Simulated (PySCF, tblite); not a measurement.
# C₂H₅NO: deprotonation, part 2 of 3

tblite 0.8.0 and PySCF 2.14.0. Atoms count from 0. The steps go on from the part before.

## (10) Harmonic vibrations (C₂H₄NO−, COC=[N-], multiplicity 1): PBE0-D3(BJ)/ma-def2-SVP

The job: settings as JSON, then the geometry in Å.

```
{"job": {"xc": "PBE0", "basis": "ma-def2-SVP", "d3": "d3bj", "grid": 2, "kind": "hessian"}, "charge": -1, "multiplicity": 1}
C     -0.993117     0.427368    -0.763089
O      0.129872    -0.369329    -0.913761
C      1.032733    -0.403806     0.317003
N      0.870569     0.181526     1.371574
H     -1.016410     1.245004    -1.515178
H     -1.928728    -0.160256    -0.882309
H     -0.984927     0.879554     0.251992
H      1.824628    -1.096169    -0.062046
```

What it wrote:

```text
coarse grid: 6800 points
cycle   1  E = -208.0094861950  dE =  2.933e-01  |g| = 7.246e-01  |ddm| = 2.964e+00
cycle   2  E = -207.6233173765  dE =  3.862e-01  |g| = 1.413e+00  |ddm| = 1.008e+01
cycle   3  E = -208.1323608457  dE = -5.090e-01  |g| = 1.971e-01  |ddm| = 9.376e+00
cycle   4  E = -208.1379679367  dE = -5.607e-03  |g| = 1.350e-01  |ddm| = 4.219e-01
cycle   5  E = -208.1416276756  dE = -3.660e-03  |g| = 1.645e-02  |ddm| = 1.551e-01
cycle   6  E = -208.1416852758  dE = -5.760e-05  |g| = 7.197e-03  |ddm| = 4.480e-02
cycle   7  E = -208.1416976740  dE = -1.240e-05  |g| = 1.129e-03  |ddm| = 1.048e-02
cycle   8  E = -208.1416981364  dE = -4.624e-07  |g| = 2.534e-04  |ddm| = 6.649e-03
final grid: 66104 points
cycle   9  E = -208.1746363772  dE = -1.786e-06  |g| = 1.041e-02  |ddm| = 2.551e-02
cycle  10  E = -208.1745843975  dE =  5.198e-05  |g| = 1.927e-02  |ddm| = 2.930e-02
cycle  11  E = -208.1746560977  dE = -7.170e-05  |g| = 2.944e-03  |ddm| = 2.163e-02
cycle  12  E = -208.1746581340  dE = -2.036e-06  |g| = 3.981e-04  |ddm| = 3.746e-03
cycle  13  E = -208.1746581684  dE = -3.435e-08  |g| = 8.293e-05  |ddm| = 6.795e-04
cycle  14  E = -208.1746581701  dE = -1.667e-09  |g| = 1.555e-05  |ddm| = 2.295e-04
cycle  15  E = -208.1746581701  dE = -6.992e-11  |g| = 2.021e-06  |ddm| = 4.596e-05
converged SCF energy = -208.1746581701

mode    cm-1
  1      93.6
  2     256.1
  3     311.6
  4     496.0
  5     759.4
  6     870.6
  7    1106.9
  8    1164.3
  9    1166.2
 10    1308.5
 11    1380.5
 12    1466.5
 13    1472.2
 14    1859.4
 15    2900.7
 16    2936.8
 17    2991.9
 18    3018.9
ZPE 152.883  H(298)-E 168.320  G(298)-E 81.747 kJ/mol  S 290.37 J/(mol K)
```

It took 2.1 min on 1 thread of Intel Xeon at 2.50GHz, shared host; peak memory 1.3 GiB.

Zero-point energy 152.88 kJ/mol (xTB gave 146.70).

## (11) Single point (C₂H₄NO−, COC=[N-], multiplicity 1): M06-2X/ma-def2-TZVP

Geometry: PBE0-D3(BJ)/ma-def2-SVP.

The job, as its differences from that of step 10:

```diff
@@ -1,2 +1,2 @@
-{"job": {"xc": "PBE0", "basis": "ma-def2-SVP", "d3": "d3bj", "grid": 2, "kind": "hessian"}, "charge": -1, "multiplicity": 1}
+{"job": {"kind": "sp", "xc": "M06-2X", "basis": "ma-def2-TZVP", "grid": 3}, "charge": -1, "multiplicity": 1}
 C     -0.993117     0.427368    -0.763089
```

What it wrote:

```text
coarse grid: 30552 points
cycle   1  E = -208.4221613284  dE =  3.643e-01  |g| = 7.364e-01  |ddm| = 2.049e+00
cycle   2  E = -208.2924757700  dE =  1.297e-01  |g| = 1.090e+00  |ddm| = 4.790e+00
cycle   3  E = -208.5491060359  dE = -2.566e-01  |g| = 1.096e-01  |ddm| = 4.078e+00
cycle   4  E = -208.5501536364  dE = -1.048e-03  |g| = 9.561e-02  |ddm| = 1.643e-01
cycle   5  E = -208.5519243241  dE = -1.771e-03  |g| = 6.646e-03  |ddm| = 1.308e-01
cycle   6  E = -208.5519497348  dE = -2.541e-05  |g| = 2.425e-03  |ddm| = 3.939e-02
cycle   7  E = -208.5519530757  dE = -3.341e-06  |g| = 1.048e-03  |ddm| = 1.213e-02
final grid: 95456 points
cycle   8  E = -208.5527067439  dE = -5.739e-06  |g| = 1.120e-03  |ddm| = 1.165e-02
cycle   9  E = -208.5527066493  dE =  9.456e-08  |g| = 1.434e-03  |ddm| = 3.028e-03
cycle  10  E = -208.5527070722  dE = -4.229e-07  |g| = 2.732e-04  |ddm| = 1.920e-03
cycle  11  E = -208.5527070861  dE = -1.389e-08  |g| = 1.648e-04  |ddm| = 3.245e-04
cycle  12  E = -208.5527070919  dE = -5.819e-09  |g| = 3.111e-05  |ddm| = 1.764e-04
converged SCF energy = -208.5527070919
```

Run time: 22 s. Hardware: 1 thread of Intel Xeon at 2.50GHz, shared host; peak memory 0.57 GiB.

## (12) Geometry optimisation with GFN2-xTB

This step treats C₂H₄NO−, `[CH2-]OC=N`.

The job: settings as JSON, then the geometry in Å.

```
{"job": {"kind": "relax", "xc": "GFN2-xTB", "basis": "xTB"}, "charge": -1, "multiplicity": 1}
C     -0.926100     0.531800    -0.717500
O      0.274200    -0.136900    -0.918000
C      0.948700    -0.526500     0.208000
N      0.498200    -0.282100     1.353500
H     -1.666100    -0.098000    -0.160300
H     -0.802200     1.459300    -0.141500
H      1.867900    -1.027500    -0.079200
H      1.157300    -0.653400     2.077100
```

What it wrote:

```text
step      E/eV     max force
  0    -363.87625    3.417
  1    -364.19012    2.097
  2    -364.28258    0.941
  3    -364.31153    0.438
  4    -364.32257    0.216
  5    -364.32521    0.154
  6    -364.32757    0.106
  7    -364.32817    0.103
  8    -364.32990    0.097
  9    -364.33087    0.093
 10    -364.33186    0.095
 11    -364.33261    0.084
 12    -364.33333    0.090
 13    -364.33390    0.087
 14    -364.33442    0.069
 15    -364.33490    0.060
 16    -364.33535    0.054
 17    -364.33566    0.052
 18    -364.33584    0.040
 19    -364.33593    0.029
 20    -364.33597    0.021
 21    -364.33598    0.009
 22    -364.33019    0.838
 23    -364.35119    0.438
 24    -364.36010    0.237
 25    -364.36150    0.187
 26    -364.36278    0.123
 27    -364.36491    0.141
 28    -364.36631    0.181
 29    -364.36951    0.231
 30    -364.37441    0.294
 31    -364.38413    0.460
 32    -364.39463    0.653
 33    -364.40996    0.516
 34    -364.42222    0.196
 35    -364.42476    0.212
 36    -364.42858    0.239
 37    -364.43440    0.253
 38    -364.44031    0.247
 39    -364.44518    0.276
 40    -364.45198    0.296
 41    -364.45953    0.324
 42    -364.46778    0.285
 43    -364.47509    0.261
 44    -364.47591    0.547
 45    -364.48909    0.350
 46    -364.49837    0.308
 47    -364.50246    0.599
 48    -364.51646    0.364
 49    -364.52096    0.177
 50    -364.52568    0.238
 51    -364.52911    0.249
 52    -364.53518    0.114
 53    -364.53627    0.106
 54    -364.53767    0.075
 55    -364.53800    0.070
 56    -364.53840    0.070
 57    -364.53865    0.045
 58    -364.53880    0.027
 59    -364.53884    0.017
 60    -364.53886    0.013
 61    -364.53888    0.013
 62    -364.53889    0.009
```

Relaxation path: (not every step is listed)

| step | energy from step 0 (eV) | largest force (eV/Å) |
| --- | --- | --- |
| 0 | 0.0000 | 3.4167 |
| 1 | -0.3139 | 2.0974 |
| 2 | -0.4063 | 0.9411 |
| 3 | -0.4353 | 0.4377 |
| 4 | -0.4463 | 0.2161 |
| 5 | -0.4490 | 0.1540 |
| 6 | -0.4513 | 0.1062 |
| 7 | -0.4519 | 0.1034 |
| 8 | -0.4536 | 0.0971 |
| 12 | -0.4571 | 0.0904 |
| 16 | -0.4591 | 0.0540 |
| 20 | -0.4597 | 0.0208 |
| 24 | -0.4838 | 0.2371 |
| 28 | -0.4901 | 0.1815 |
| 32 | -0.5184 | 0.6534 |
| 36 | -0.5523 | 0.2387 |
| 40 | -0.5757 | 0.2964 |
| 44 | -0.5997 | 0.5474 |
| 48 | -0.6402 | 0.3638 |
| 52 | -0.6589 | 0.1142 |
| 56 | -0.6621 | 0.0704 |
| 57 | -0.6624 | 0.0446 |
| 58 | -0.6625 | 0.0275 |
| 59 | -0.6626 | 0.0172 |
| 60 | -0.6626 | 0.0129 |
| 61 | -0.6626 | 0.0130 |
| 62 | -0.6626 | 0.0090 |

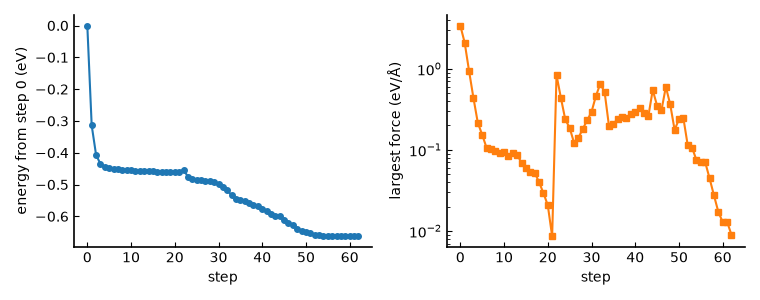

Energy and force, step by step.

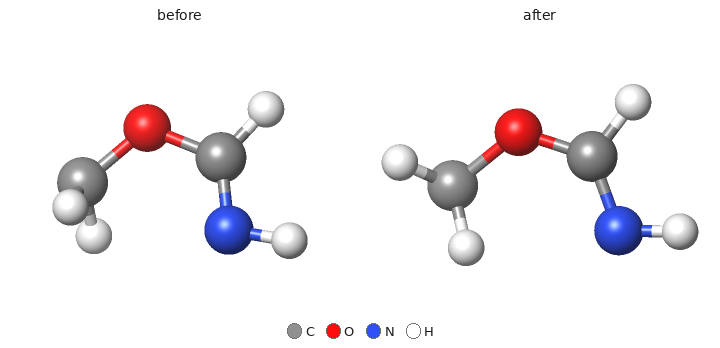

The geometry before (left) and after (right).

Distances of close pairs at the start and the end, largest changes first:

| bond | before (Å) | after (Å) | change (Å) |
| --- | --- | --- | --- |
| O1–C2 | 1.369 | 1.289 | -0.080 |
| C0–O1 | 1.389 | 1.444 | +0.056 |
| C2–N3 | 1.255 | 1.299 | +0.044 |
| C2–H6 | 1.086 | 1.120 | +0.035 |
| N3–H7 | 1.047 | 1.021 | -0.026 |
| C0–H4 | 1.120 | 1.104 | -0.016 |
| C0–H5 | 1.099 | 1.114 | +0.016 |

The end geometry stands in the next job.

## (13) Harmonic vibrations with GFN2-xTB

The job: settings as JSON, then the geometry in Å.

```
{"job": {"kind": "ir", "xc": "GFN2-xTB", "basis": "xTB"}, "charge": -1, "multiplicity": 1}
C     -1.082813     0.417565    -0.662464
O      0.314818     0.054449    -0.698678
C      0.938100    -0.500476     0.283360
N      0.521778    -0.673988     1.501561
H     -1.382385     0.589937     0.386023
H     -1.112045     1.400959    -1.185822
H      1.946023    -0.845152    -0.063606
H      1.231483    -1.139793     2.068299
```

What it wrote:

```text
mode    cm-1     km/mol
  1     239.5     18.94
  2     258.4      7.92
  3     361.1     17.53
  4     615.1     13.65
  5     650.4     41.21
  6     805.1    239.04
  7     834.8     35.69
  8    1022.9     92.24
  9    1151.4     16.33
 10    1221.9     15.18
 11    1281.4    126.68
 12    1401.3      2.62
 13    1469.9    114.63
 14    1679.7    544.92
 15    2566.3    477.90
 16    2676.0    622.64
 17    2801.8    254.89
 18    3286.6    130.15
ZPE 145.487  H(298)-E 160.272  G(298)-E 75.745 kJ/mol  S 283.50 J/(mol K)
```

Which atoms move in the most intense modes:

| cm⁻¹ | km/mol | atoms |
| --- | --- | --- |
| 805 | 239.0 | C0 48 %, O1 27 % |
| 1281 | 126.7 | H7 37 %, C2 24 %, N3 17 % |
| 1470 | 114.6 | H4 45 %, H5 45 % |
| 1680 | 544.9 | C2 66 %, N3 18 %, O1 10 % |
| 2566 | 477.9 | H6 94 % |
| 2676 | 622.6 | H5 93 % |
| 2802 | 254.9 | H4 93 % |
| 3287 | 130.2 | H7 93 % |

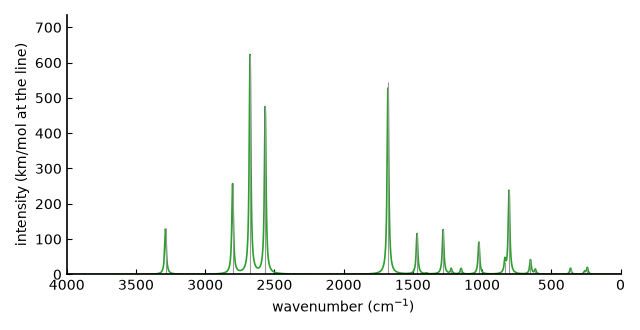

The infrared spectrum from these modes, unscaled. Lines are broadened to a width of 14 cm⁻¹ (Lorentzian).

## (14) Relaxing the molecule at PBE0-D3(BJ)/ma-def2-SVP

This step treats C2H4NO−, `[CH2-]OC=N`.

The job, as its differences from that of step 13:

```diff
@@ -1,2 +1,2 @@
-{"job": {"kind": "ir", "xc": "GFN2-xTB", "basis": "xTB"}, "charge": -1, "multiplicity": 1}
+{"job": {"xc": "PBE0", "basis": "ma-def2-SVP", "d3": "d3bj", "grid": 1, "kind": "geom"}, "charge": -1, "multiplicity": 1}
 C     -1.082813     0.417565    -0.662464
```

What it wrote:

```text
step   0  E = -208.13456852  max force = 0.015454
step   1  E = -208.13548355  max force = 0.008751
step   2  E = -208.13480214  max force = 0.013949
step   3  E = -208.13541736  max force = 0.004966
step   4  E = -208.13559875  max force = 0.001882
step   5  E = -208.13564241  max force = 0.000643
step   6  E = -208.13564583  max force = 0.000202
optimisation converged
```

Wall time 34 s (1 thread of Intel Xeon at 2.50GHz, shared host); peak memory 0.38 GiB.

Step by step: (the energy doesn't fall at every step)

| step | energy from step 0 (eV) | largest force component (eV/Å) |
| --- | --- | --- |
| 0 | 0.0000 | 0.7947 |
| 1 | -0.0249 | 0.4500 |
| 2 | -0.0064 | 0.7173 |
| 3 | -0.0231 | 0.2554 |
| 4 | -0.0280 | 0.0968 |
| 5 | -0.0292 | 0.0331 |
| 6 | -0.0293 | 0.0104 |

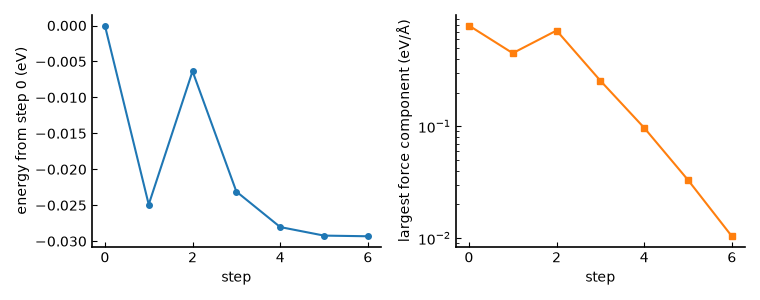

Energy and force, step by step.

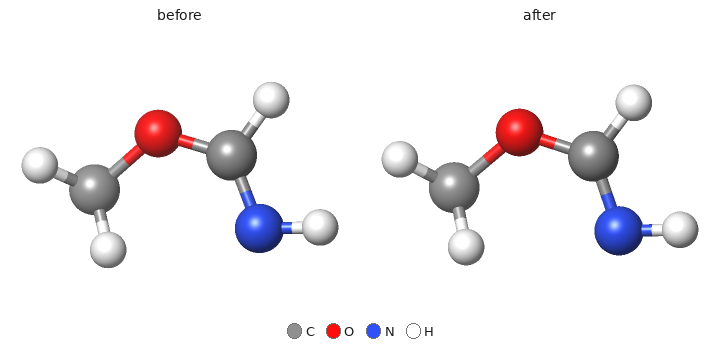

Before and after, at one scale.

Distances of close pairs at the start and the end, largest changes first:

| bond | before (Å) | after (Å) | change (Å) |
| --- | --- | --- | --- |
| C0–O1 | 1.444 | 1.457 | +0.012 |
| C2–H6 | 1.120 | 1.110 | -0.010 |
| C0–H5 | 1.114 | 1.109 | -0.006 |
| O1–C2 | 1.289 | 1.293 | +0.004 |
| C0–H4 | 1.104 | 1.107 | +0.003 |
| C2–N3 | 1.299 | 1.296 | -0.003 |
| N3–H7 | 1.021 | 1.020 | -0.001 |

The next job starts from the end point, and lists it.

| at the end point | value |
| --- | --- |
| point group (found at 0.08 Å tolerance) | C1 |
| rotational constants (GHz, main isotopes) | 22.571, 6.418, 5.050 |

## (15) Harmonic vibrations (C2H4NO−, [CH2-]OC=N, multiplicity 1): PBE0-D3(BJ)/ma-def2-SVP

The job: settings as JSON, then the geometry in Å.

```
{"job": {"xc": "PBE0", "basis": "ma-def2-SVP", "d3": "d3bj", "grid": 2, "kind": "hessian"}, "charge": -1, "multiplicity": 1}
C     -1.042130     0.474634    -0.662021
O      0.367000     0.104637    -0.665976
C      0.939040    -0.515172     0.313493
N      0.411017    -0.785473     1.466083
H     -1.327010     0.702409     0.383269
H     -1.052926     1.410406    -1.256678
H      1.973224    -0.804633     0.031678
H      1.106301    -1.286550     2.019100
```

What it wrote:

```text
coarse grid: 6800 points
cycle   1  E = -207.9871666118  dE =  4.506e-01  |g| = 6.479e-01  |ddm| = 3.046e+00
cycle   2  E = -206.9832145333  dE =  1.004e+00  |g| = 1.534e+00  |ddm| = 4.528e+01
cycle   3  E = -208.0603611112  dE = -1.077e+00  |g| = 3.567e-01  |ddm| = 4.519e+01
cycle   4  E = -208.0985819906  dE = -3.822e-02  |g| = 1.118e-01  |ddm| = 4.831e-01
cycle   5  E = -208.1019700056  dE = -3.388e-03  |g| = 8.655e-02  |ddm| = 4.042e-01
cycle   6  E = -208.1035180968  dE = -1.548e-03  |g| = 3.319e-02  |ddm| = 1.290e-01
cycle   7  E = -208.1037401181  dE = -2.220e-04  |g| = 5.629e-03  |ddm| = 4.292e-02
cycle   8  E = -208.1037493107  dE = -9.193e-06  |g| = 1.254e-03  |ddm| = 1.002e-02
final grid: 66104 points
cycle   9  E = -208.1356143766  dE = -9.341e-07  |g| = 1.131e-02  |ddm| = 2.864e-02
cycle  10  E = -208.1355354675  dE =  7.891e-05  |g| = 2.271e-02  |ddm| = 3.250e-02
cycle  11  E = -208.1356391252  dE = -1.037e-04  |g| = 1.872e-03  |ddm| = 2.419e-02
cycle  12  E = -208.1356400971  dE = -9.719e-07  |g| = 2.345e-04  |ddm| = 2.938e-03
cycle  13  E = -208.1356401102  dE = -1.309e-08  |g| = 1.183e-04  |ddm| = 7.398e-04
cycle  14  E = -208.1356401139  dE = -3.724e-09  |g| = 3.007e-05  |ddm| = 3.285e-04
cycle  15  E = -208.1356401142  dE = -2.944e-10  |g| = 1.065e-05  |ddm| = 1.887e-04
cycle  16  E = -208.1356401142  dE = -3.183e-11  |g| = 4.047e-06  |ddm| = 5.268e-05
converged SCF energy = -208.1356401142

mode    cm-1
  1     282.6
  2     300.7
  3     381.0
  4     722.7
  5     727.9
  6     729.1
  7     930.4
  8     988.4
  9    1120.2
 10    1261.0
 11    1366.3
 12    1397.9
 13    1433.6
 14    1697.7
 15    2979.6
 16    3003.9
 17    3080.8
 18    3555.0
ZPE 155.267  H(298)-E 169.502  G(298)-E 86.046 kJ/mol  S 279.91 J/(mol K)
```

Run time: 2.4 min. Hardware: 1 thread of Intel Xeon at 2.50GHz, shared host; peak memory 1.3 GiB.

Zero-point energy 155.27 kJ/mol (xTB gave 145.49).

## (16) Single point (C₂H₄NO−, [CH2-]OC=N, multiplicity 1): M06-2X/ma-def2-TZVP

Geometry: PBE0-D3(BJ)/ma-def2-SVP.

The job, as its differences from that of step 15:

```diff
@@ -1,2 +1,2 @@
-{"job": {"xc": "PBE0", "basis": "ma-def2-SVP", "d3": "d3bj", "grid": 2, "kind": "hessian"}, "charge": -1, "multiplicity": 1}
+{"job": {"kind": "sp", "xc": "M06-2X", "basis": "ma-def2-TZVP", "grid": 3}, "charge": -1, "multiplicity": 1}
 C     -1.042130     0.474634    -0.662021
```

What it wrote:

```text
coarse grid: 30552 points
cycle   1  E = -208.4045616655  dE =  5.372e-01  |g| = 6.416e-01  |ddm| = 2.082e+00
cycle   2  E = -208.3446983081  dE =  5.986e-02  |g| = 8.829e-01  |ddm| = 2.760e+00
cycle   3  E = -208.5098401300  dE = -1.651e-01  |g| = 6.674e-02  |ddm| = 1.915e+00
cycle   4  E = -208.5102129918  dE = -3.729e-04  |g| = 5.993e-02  |ddm| = 1.611e-01
cycle   5  E = -208.5109781183  dE = -7.651e-04  |g| = 1.106e-02  |ddm| = 8.005e-02
cycle   6  E = -208.5110106546  dE = -3.254e-05  |g| = 4.774e-03  |ddm| = 4.323e-02
cycle   7  E = -208.5110183944  dE = -7.740e-06  |g| = 1.201e-03  |ddm| = 2.090e-02
final grid: 95456 points
cycle   8  E = -208.5116316372  dE = -5.841e-06  |g| = 1.075e-03  |ddm| = 1.971e-02
cycle   9  E = -208.5116319085  dE = -2.713e-07  |g| = 1.139e-03  |ddm| = 7.782e-03
cycle  10  E = -208.5116322249  dE = -3.165e-07  |g| = 1.907e-04  |ddm| = 2.144e-03
cycle  11  E = -208.5116322709  dE = -4.598e-08  |g| = 1.247e-04  |ddm| = 2.827e-03
cycle  12  E = -208.5116322812  dE = -1.031e-08  |g| = 5.114e-05  |ddm| = 1.004e-03
cycle  13  E = -208.5116322851  dE = -3.915e-09  |g| = 2.310e-05  |ddm| = 8.541e-04
converged SCF energy = -208.5116322851
```

Run time: 26 s. Hardware: 1 thread of Intel Xeon at 2.50GHz, shared host; peak memory 0.57 GiB.

## (17) Single point (C₂H₄NO radical): M06-2X/ma-def2-TZVP

Geometry: PBE0-D3(BJ)/ma-def2-SVP, that of another charge or spin state.

The job, as its differences from that of step 16:

```diff
@@ -1,2 +1,2 @@
-{"job": {"kind": "sp", "xc": "M06-2X", "basis": "ma-def2-TZVP", "grid": 3}, "charge": -1, "multiplicity": 1}
+{"job": {"kind": "sp", "xc": "M06-2X", "basis": "ma-def2-TZVP", "grid": 3}, "charge": 0, "multiplicity": 2}
 C     -1.042130     0.474634    -0.662021
```

What it wrote:

```text
final grid: 95456 points
cycle   1  E = -208.4439248408  dE = -2.490e-02  |g| = 2.689e-01  |ddm| = 6.501e-01
cycle   2  E = -208.4531661222  dE = -9.241e-03  |g| = 2.327e-01  |ddm| = 3.668e-01
cycle   3  E = -208.4805261293  dE = -2.736e-02  |g| = 3.433e-02  |ddm| = 1.909e-01
cycle   4  E = -208.4810499475  dE = -5.238e-04  |g| = 1.388e-02  |ddm| = 3.366e-02
cycle   5  E = -208.4812406729  dE = -1.907e-04  |g| = 6.958e-03  |ddm| = 1.875e-02
cycle   6  E = -208.4812939147  dE = -5.324e-05  |g| = 2.280e-03  |ddm| = 1.043e-02
cycle   7  E = -208.4813056985  dE = -1.178e-05  |g| = 8.664e-04  |ddm| = 6.319e-03
cycle   8  E = -208.4813067002  dE = -1.002e-06  |g| = 5.021e-04  |ddm| = 1.857e-03
cycle   9  E = -208.4813068938  dE = -1.936e-07  |g| = 2.022e-04  |ddm| = 5.310e-04
cycle  10  E = -208.4813069565  dE = -6.272e-08  |g| = 6.897e-05  |ddm| = 3.619e-04
cycle  11  E = -208.4813069737  dE = -1.722e-08  |g| = 3.296e-05  |ddm| = 2.039e-04
cycle  12  E = -208.4813069774  dE = -3.646e-09  |g| = 1.896e-05  |ddm| = 9.892e-05
converged SCF energy = -208.4813069774
```

Wall time 58 s (1 thread of Intel Xeon at 2.50GHz, shared host); peak memory 0.58 GiB.

(Part 2 of 3 ends here.)
